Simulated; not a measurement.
# triplet CHNO: levels of theory compared

Wanted: a comparison of 3 runs (U-r2SCAN0/STO-3G, U-wB97M-V/STO-3G, UBLYP/STO-3G) of triplet CHNO. 

Program for the calculation: unnamed code.

62 further runs of the same task are left out: 2 that didn't finish, 60 set aside as unsound or not needed.

### Step 1. Starting point

CHNO has 4 atoms, charge 0, and is taken as a triplet. SMILES of the parent species: `N=C=O`. Geometry: relaxed at PBE0-D4/def2-TZVP. That shape belongs to the parent species and isn't relaxed for this state.

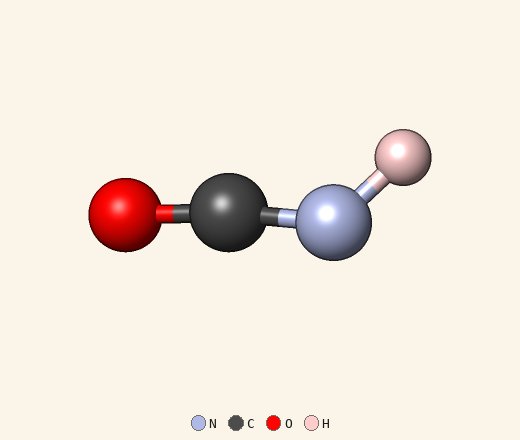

Viewed from a chosen angle; nitrogen light blue, carbon dark grey, oxygen red, hydrogen pink.

### Step 2. A single-point energy at U-r2SCAN0/STO-3G (run 1)

Input file job.yaml:

```yaml
crystal:
  periodic: [false, false, false]
  atoms:
    - {symbol: "N", position_ang: [0.505000, -0.390800, -0.422600]}
    - {symbol: C, position_ang: [-0.462300, 0.160800, 0.046400]}
    - {symbol: O, position_ang: [-1.461800, 0.645200, 0.383400]}
    - {symbol: H, position_ang: [1.419000, -0.415200, -0.007200]}
basis:
  gaussian:
    orbitals: STO-3G
hamiltonian:
  xc: {name: r2SCAN0}
magnetization:
  spin_polarized: true
  initial_magnetization: 2
accuracy: high
```

On the command line:

```console
$ dft run job.yaml --threads 1 --pin off --max-ram 2610MiB --events-out events.jsonl --progress --plain --runs-dir runs
```

The log of the run:

```text
Warning: RAYON_NUM_THREADS=1 ignored (pool sized by the plan → 1); use --threads N
Functional definition: r2SCAN0
  name "r2SCAN0"
  parameter a = 0.25
  parameter k0 = 0.174
  parameter k1 = 0.065
  parameter a1 = 4.9479
  exchange = (1 - a)*r2scan_x(k0 = k0, k1 = k1, a1 = a1) + a*exact_x
  correlation = r2scan_c
273 factors; integrals over basis functions are off by at most 2.9e-8 eV
mean field evaluation 1: about -4519.0711 eV, gradient 7.7e0 eV
mean field evaluation 2: about -4519.3544 eV, gradient 6.5e0 eV
mean field evaluation 4: about -4519.5812 eV, gradient 1.3e0 eV
mean field evaluation 8: about -4519.5940 eV, gradient 1.2e-2 eV
mean field evaluation 16: about -4519.5940 eV, gradient 2.0e-5 eV
mean field evaluation 32: about -4519.5998 eV, gradient 2.5e-5 eV
mean field -4519.59978701 eV, -166.0922286778 hartree, gradient 1.7e-8 eV, S^2 2.032227; 4 other end points of the search recorded, 0 dependent functions left out
reference -4519.59978736 eV, -166.0922286909 hartree; 12, 10 occupied and 4, 6 virtual orbitals, 273 factors
Total energy: -4519.59978736 eV, -166.0922286909 hartree
```

Run time: 9.3 s. Hardware: 1 thread of Arm Neoverse V1, shared host; peak memory 0.19 GiB.

### Step 3. A single-point energy at U-wB97M-V/STO-3G (run 2)

Input file job.yaml:

```yaml
basis:
  gaussian:
    orbitals: STO-3G
crystal:
  periodic: [false, false, false]
  atoms:
    - symbol: "N"
      position_ang: [0.505000, -0.390800, -0.422600]
    - symbol: C
      position_ang: [-0.462300, 0.160800, 0.046400]
    - symbol: O
      position_ang: [-1.461800, 0.645200, 0.383400]
    - symbol: H
      position_ang: [1.419000, -0.415200, -0.007200]
magnetization:
  spin_polarized: true
  initial_magnetization: 2
hamiltonian:
  xc: {name: wB97M-V}
accuracy: high
```

On the command line:

```console
$ dft run job.yaml --threads 1 --pin off --max-ram 2610MiB --events-out events.jsonl --progress --plain --runs-dir runs
```

The log of the run, cut to the lines that bear on the results:

```text
Warning: RAYON_NUM_THREADS=1 ignored (pool sized by the plan → 1); use --threads N
Functional definition: wB97M-V
  name "wB97M-V"
[...]
  gx(w, u) = 1 - cx + cx01*u + cx10*w
  gss(w, u) = css00 + css04*u^4 + css10*w + css20*w^2 + css43*w^4*u^3
  gos(w, u) = cos00 + cos10*w + (cos20 + cos21*u)*w^2 + (cos60 + cos61*u)*w^6
[...]
      + integral(e_c_pw_mod_opposite_spin*gos(b97_w_opposite, b97_u_opposite)) + vv10(b, c)
273 factors; integrals over basis functions are off by at most 2.9e-8 eV
123 factors; integrals over basis functions are off by at most 8.1e-10 eV
[...]
mean field -4521.45140985 eV, -166.1602745622 hartree, gradient 1.6e-8 eV, S^2 2.019755; 4 other end points of the search recorded, 0 dependent functions left out
reference -4521.45141138 eV, -166.1602746184 hartree; 12, 10 occupied and 4, 6 virtual orbitals, 273 factors
Total energy: -4521.45141138 eV, -166.1602746184 hartree
```

Run time: 71 s. Hardware: 1 thread of Arm Neoverse V1, shared host; peak memory 0.39 GiB.

### Step 4. A single-point energy at UBLYP/STO-3G (run 3)

Input file in.yaml:

```yaml
crystal:
  periodic: [false, false, false]
  atoms:
    - {symbol: "N", position_ang: [0.505000, -0.390800, -0.422600]}
    - {symbol: C, position_ang: [-0.462300, 0.160800, 0.046400]}
    - {symbol: O, position_ang: [-1.461800, 0.645200, 0.383400]}
    - {symbol: H, position_ang: [1.419000, -0.415200, -0.007200]}
basis:
  gaussian: {orbitals: STO-3G}
magnetization: {spin_polarized: true, initial_magnetization: 2}
hamiltonian: {xc: {name: BLYP}}
accuracy: high
```

On the command line:

```console
$ dft run in.yaml --threads 1 --pin off --max-ram 2610MiB --events-out events.jsonl --progress --plain --runs-dir runs
```

The log of the run:

```text
Warning: RAYON_NUM_THREADS=1 ignored (pool sized by the plan → 1); use --threads N
Functional definition: BLYP
  name "BLYP"
  parameter beta = 0.0042
  parameter a = 0.04918
  parameter b = 0.132
  parameter c = 0.2533
  parameter d = 0.349
  exchange = b88_x(beta = beta)
  correlation = lyp_c(a = a, b = b, c = c, d = d)
273 factors; integrals over basis functions are off by at most 2.9e-8 eV
mean field evaluation 1: about -4519.5112 eV, gradient 7.5e0 eV
mean field evaluation 2: about -4517.0943 eV, gradient 2.1e1 eV
mean field evaluation 4: about -4519.8168 eV, gradient 4.3e0 eV
mean field evaluation 8: about -4519.8856 eV, gradient 4.1e-2 eV
mean field evaluation 16: about -4519.8856 eV, gradient 9.5e-5 eV
mean field evaluation 32: about -4519.8317 eV, gradient 6.2e-1 eV
mean field -4519.92919472 eV, -166.1043341878 hartree, gradient 1.6e-8 eV, S^2 2.003471; 3 other end points of the search recorded, 0 dependent functions left out
reference -4519.92922176 eV, -166.1043351815 hartree; 12, 10 occupied and 4, 6 virtual orbitals, 273 factors
Total energy: -4519.92922176 eV, -166.1043351815 hartree
```

Run time: 2.9 s. Hardware: 1 thread of Arm Neoverse V1, shared host; peak memory 0.11 GiB.

### Step 5. Overview of the runs

```tsv
run	level	energy (Eh)	⟨S²⟩	wall time
1	U-r2SCAN0/STO-3G	-166.092229	2.032	9.3 s
2	U-wB97M-V/STO-3G	-166.160275	2.020	71 s
3	UBLYP/STO-3G	-166.104335	2.003	2.9 s
```

### Step 6. Summary of results

| quantity | value |
| --- | --- |
| run 3: total energy | -166.10434 Eh |
| run 3: ⟨S²⟩ | 2.003 |

**Reading.** Totals of different functionals can't be ranked against each other. In runs 1, 2, 3 the basis is minimal, so the values are rough. All runs together took 83 s, the longest 71 s.
